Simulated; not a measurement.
**GaH2F (SMILES [H][Ga]([H])[F]): methods side by side**

GaH2F has 4 atoms, charge 0, and is taken as a singlet. SMILES: `[H][Ga]([H])[F]`. The shape comes from GFN2-xTB, which is rough for such elements, and wasn't checked as a minimum.

```xyz
4

Ga    0.0512    0.0853    0.0008
H     1.5869   -0.0600    0.0139
H    -0.7975    1.3736   -0.0190
F    -0.8407   -1.3989    0.0043
```

Each level gives the energy change with the Ga1–H3 bond stretched from 1.543 to 1.929 Å (eV). The values are calculated.

```tsv
level	kind	program	value (eV)	less FCI/STO-3G	CPU time (all runs)
BLYP/STO-3G (restricted)	GGA	unnamed code	1.30	+0.39	6 s
PBE/STO-3G (restricted)	GGA	unnamed code	1.29	+0.38	6.1 s
BHLYP/STO-3G (restricted)	global hybrid	unnamed code	1.53	+0.62	5.9 s
r2SCAN0/STO-3G (restricted)	hybrid meta-GGA	unnamed code	1.46	+0.55	15 s
HSE06/STO-3G (restricted)	range-separated hybrid	unnamed code	1.40	+0.49	8.5 s
wB97M-V/STO-3G (restricted)	range-separated hybrid	unnamed code	1.49	+0.58	90 s
wB97X/STO-3G (restricted)	range-separated hybrid	unnamed code	1.45	+0.54	31 s
B2PLYP/STO-3G (restricted)	double hybrid	unnamed code	1.39	+0.48	10 s
FCI/STO-3G	exact in the basis	unnamed code	0.91	0.00	57 s
```

FCI/STO-3G is exact within its basis and frozen core, so for wave-function methods in that basis the difference is their error; functionals converge differently with the basis, so for them it is only a difference. All-electron rows without a relativistic Hamiltonian named are non-relativistic. The first shape isn't each level's own minimum. The values span 0.91 to 1.53 eV. All rows use very small basis sets, so none should be taken for the real molecule's value. Times are those of the runs behind each value, whatever else they computed, on shared processors: orders of magnitude only.

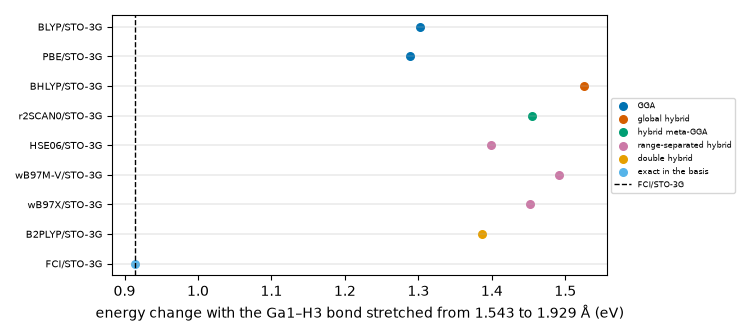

The values of the table, level by level.

Hardware for the timed runs behind this: one thread of Arm Neoverse V1. The hosts were shared with other jobs. The program was a development build.
